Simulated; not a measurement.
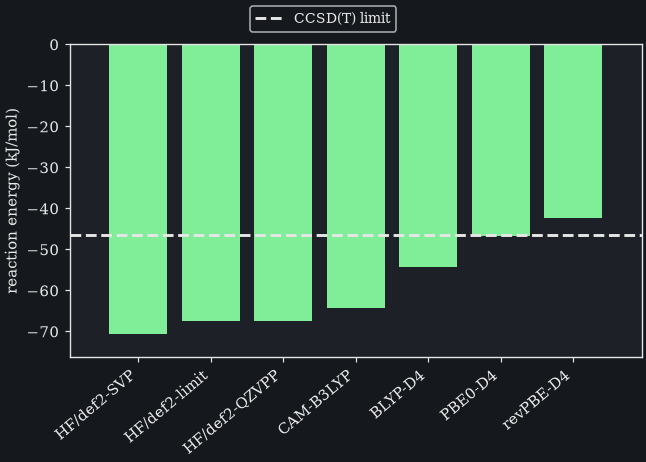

Electronic reaction energy of C₂H₆BCl (CB(C)Cl) + HF (F) → C₂H₆BF (CB(C)F) + HCl (Cl) (SMILES in brackets) at several levels (functionals in def2-TZVPP unless a basis is named), isolated molecules at PBE0-D4 triple-zeta geometries, minima by their frequencies, no zero-point or thermal terms. The line is frozen-core CCSD(T) at the basis limit (MP2 extrapolated from triple and quadruple zeta, plus CCSD(T) less MP2 in a smaller set). No dispersion term is added to CAM-B3LYP. The distance of HF/def2-SVP to the limit includes basis error. The limit lies 5.0 kJ/mol from CCSD(T)/def2-TZVPP, so the line itself is uncertain by a part of that.

**What do zero-point energy and temperature add?**

Zero-point change −3.4 kJ/mol; at 298.15 K and 1 bar the CCSD(T) limit plus thermal terms gives an enthalpy of reaction of −50.2 and a free energy of −51.8 kJ/mol (harmonic PBE0-D4 modes, ideal gas).

**Give the values.**

```csv
level,kJ/mol,less CCSD(T) limit
HF/def2-SVP,−70.6,−24.3
HF/def2-limit,−67.4,−21.1
HF/def2-QZVPP,−67.4,−21.0
CAM-B3LYP,−64.3,−18.0
BLYP-D4,−54.2,−7.9
PBE0-D4,−46.7,−0.3
revPBE-D4,−42.2,4.1
CCSD(T) limit,−46.4,0.0
```
